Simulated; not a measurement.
# A thicker film of AlAs (110) from five thinner ones

In a field along its normal an insulating film takes a dipole p. Written as a length, p/(ε₀AE), it should grow by 1 − 1/ε for each ångström added.

How it was computed: unnamed code, plane waves with PAW datasets (the program's set soft_2), PBEsol; zincblende films relaxed at a bulk in-plane lattice constant near the measured one, then held in weak fields of both signs with a dipole correction (A is the cell's area, E the outer field).

| run | distance between the outer atoms (Å) | p/(ε₀AE) (Å) |
| --- | --- | --- |
| 5 units | 8.489 | 9.813 |
| 6 units | 10.527 | 11.639 |
| 8 units | 14.540 | 15.230 |
| 9 units | 16.545 | 17.025 |
| 12 units | 22.575 | 22.421 |
| 16 units | 30.613 | ? |

**Question.** What value belongs in the row marked “?”, and how far can the other rows tell?

A least-squares line through the 5 rows shown has slope 0.8950 and intercept 2.2166; no row lies more than 0.001 Å off it. That slope means ε = 1/(1 − 0.8950) = 9.52. At 30.613 it gives 0.8950 × 30.613 + 2.2166 = 29.615 Å, beyond the rows fitted. Rounding and scatter of the rows alone allow about ±0.003 Å there.

The run itself gives 29.617 Å: a miss of +0.002 Å, or 0.0 % of the value. The length is met to within 1 %, though ε is more sensitive than the length: the two thickest films give ε = 9.55.

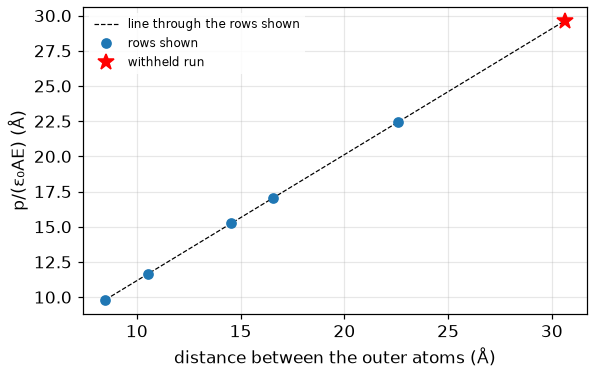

The fit and the withheld run.

**Limits.** This is the electronic response alone. A unit is one step of the cut along the normal (a plane, a pair of planes or a cell), and the layers relax along it, away from their bulk spacing where the functional's lattice constant differs from the one held.

Wall times in the study that this comes from, which may hold more runs than are used here (PBEsol, AlAs, k-mesh 8×6×1, cutoff 420 eV), all on 16 threads of Arm Neoverse V2, shared host:

| run | atoms | runs | wall time |
| --- | --- | --- | --- |
| relaxation of atoms | 10 | 3 | 12 to 30 s each |
| SCF | 10 | 3 | 5.8 to 6.5 s each |
| relaxation of atoms | 12 | 1 | 34 s |
| SCF | 12 | 3 | 8.1 to 8.7 s each |
| relaxation of atoms | 16 | 3 | 29 to 60 s each |
| SCF | 16 | 3 | 14 to 15 s each |
| relaxation of atoms | 18 | 1 | 74 s |
| SCF | 18 | 3 | 18 to 20 s each |
| relaxation of atoms | 24 | 3 | 58 s to 2.1 min each |
| SCF | 24 | 3 | 29 to 32 s each |
| relaxation of atoms | 32 | 1 | 4.1 min |
| SCF and DOS | 32 | 1 | 62 s |
| SCF | 32 | 2 | 60 s each |
